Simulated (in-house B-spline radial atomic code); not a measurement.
U⁷⁴⁺ (Z = 92, 18 electrons) in the configuration [Ar]. Theory: scalar-relativistic (spin-free one-electron X2C) LDA (Slater, PW92), spin-polarised, spherical fractional occupations, Fermi nucleus, basis-set limit (computed with an in-house B-spline radial code). Radial functions and radii carry no picture-change correction.

Wanted: the number of electrons inside radius r (solid) and the radial density 4πr²ρ (dashed).

The count levels off at 18 electrons. Half of them lie within 0.0690 bohr, 90 % within 0.178 bohr and 99 % within 0.255 bohr. The radial density has minima at 0.017 and 0.090 bohr, where the count stands at 2.0 and 10.4; these part the shells that the density resolves.

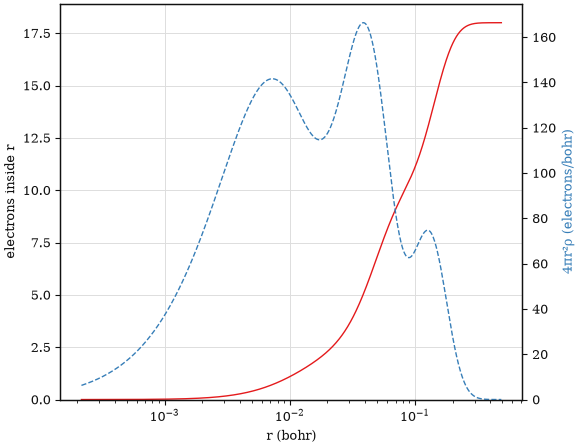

Time and hardware: the calculation behind this needed 0.13 s of wall time on one thread (processor not recorded).
